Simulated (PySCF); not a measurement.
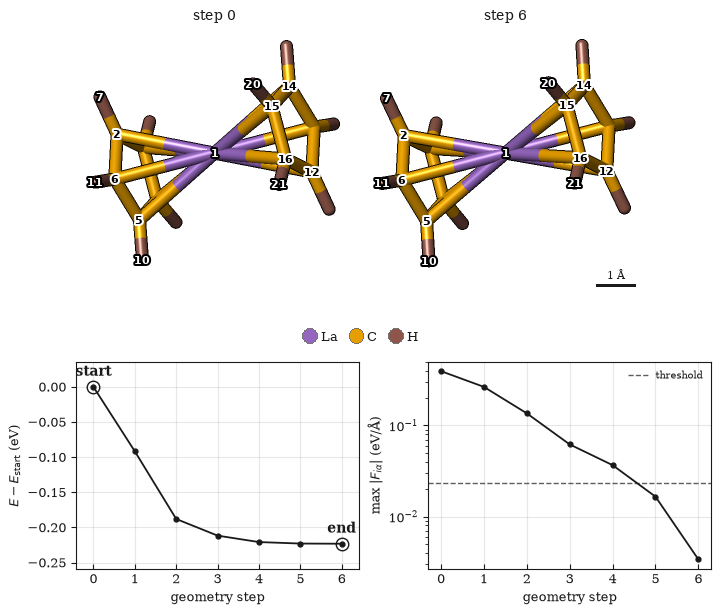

First and last geometry of a relaxation of C10H10La (charge +1), with the history of the run. A stick model, seen at a tilt.

These are results of RKS PBE0, La lcecp-1-SVP with ECP46, C def2-SVP, H def2-SVP; non-relativistic Hamiltonian with scalar-relativistic core potentials; density fitting in PySCF, not measurements.

Input
```
mol = gto.M(atom='''
La    -0.00000    -0.00000     0.00000
C      0.00000     1.21000     2.39130
C     -1.15078     0.37391     2.39130
C     -0.71122    -0.97891     2.39130
C      0.71122    -0.97891     2.39130
C      1.15078     0.37391     2.39130
H      0.00000     2.29997     2.44130
H     -2.18740     0.71073     2.44130
H     -1.35189    -1.86071     2.44130
H      1.35189    -1.86072     2.44130
H      2.18740     0.71073     2.44130
C     -0.00000    -1.21000    -2.39130
C     -1.15078    -0.37391    -2.39130
C     -0.71122     0.97891    -2.39130
C      0.71122     0.97891    -2.39130
C      1.15078    -0.37391    -2.39130
H     -0.00000    -2.29997    -2.44130
H     -2.18740    -0.71073    -2.44130
H     -1.35189     1.86072    -2.44130
H      1.35189     1.86071    -2.44130
H      2.18740    -0.71073    -2.44130''',
    basis={'La': 'lcecp-1-SVP', 'C': 'def2-SVP', 'H': 'def2-SVP'},
    ecp={'La': 'lcecp-1-SVP'},
    charge=1, spin=0)
mf = dft.RKS(mol, xc='PBE0')
mf.grids.atom_grid = (50, 194)  # f atoms: at least (60, 302), unpruned
mf = mf.density_fit()  # La AutoAux, C def2-universal-JKFIT, H def2-universal-JKFIT
mf.conv_tol = 1e-08; mf.max_cycle = 55
mf.kernel(dm0)
# quasi-Newton relaxation in Cartesian coordinates to a largest gradient under 0.00045 Eh/bohr, steps kept in the point group
```

Run as
```bash
OMP_NUM_THREADS=4 python run.py
```

### What do the curves and the structures tell?

It converged. The largest moves after the best rigid fit, 0.13 Å, are those of 10 atoms (H7, H8, H9, H10 and others). By element the largest moves are H 0.13 Å, C 0.12 Å. La stays in place. Among the contacts that change: La1–C12 2.680 → 2.784 Å. After 6 geometry steps the energy has fallen by 0.223 eV. Largest force component: 0.39 eV/Å at the start, 0.0034 eV/Å at the end.

Time and hardware: the PySCF run behind this (21 atoms in its input) took 1.9 min on 4 threads of Intel Xeon 6975P-C (Granite Rapids). The host was shared with other jobs.
